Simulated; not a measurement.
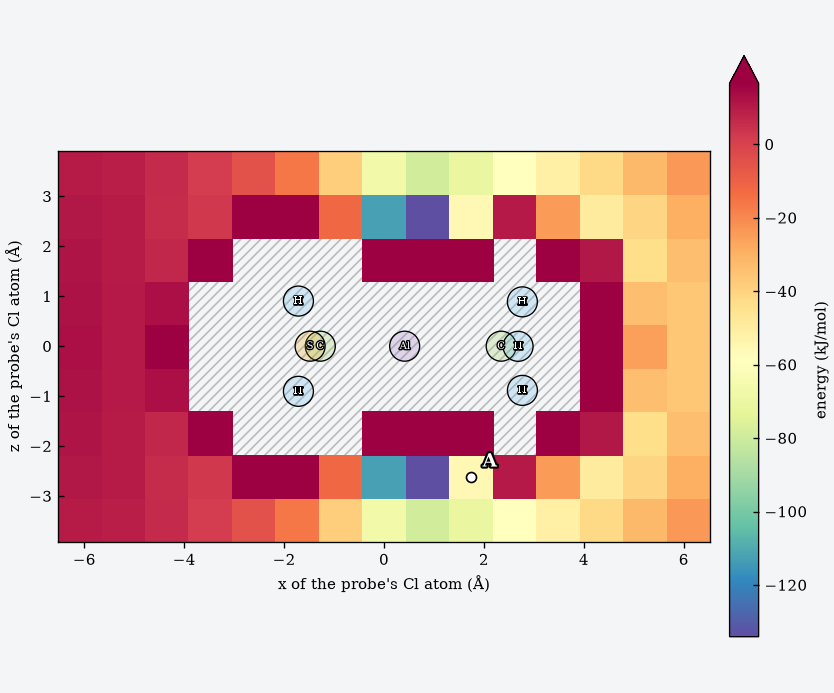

C₂H₅AlS (SMILES [CH3][Al]1[CH2][S]1) with the probe Cl-. The probe is moved over the plane through the molecule's long axis and the normal of its main plane. First axis: x of the probe's Cl atom. Second axis: z of the probe's Cl atom. Nothing is relaxed (molecule and probe rigid). The grid has 15 × 9 points. At 35 points there is no value (left out of the scan, as a rule where atoms come close). Points are written as (first, second). Energies are in kJ/mol, from molecule and probe far apart, each relaxed in its own basis (no counterpoise correction). Energies and slopes of some neighbouring points disagree (a jump in structure or state, or too coarse a mesh). Theory: RKS PBE0-D4/def2-SVPD.

In the figure: one coloured cell a grid point, labelled circles for the molecule's atoms, projected on the plane, one colour for all values above the top of the scale, hatched blanks where no value was computed, the point A.

**Is A at rest? If not, where is it pushed?**

A, at (1.74 Å, −2.61 Å), is not a stationary point. The computed force is 2 eV/Å in the plane, pointing down and left in the picture (components −1.2 and −1.6 eV/Å).

Time and hardware: the run behind this (10 atoms in its input) took 19 min of wall time on one thread of Arm Neoverse V2. Launch command: `dft run input.yaml --threads 1 --pin off --max-ram 2560MiB --backend cpu --events-out ev --progress --plain --runs-dir out`. The host was shared, so the time is rough. The program was a development build.
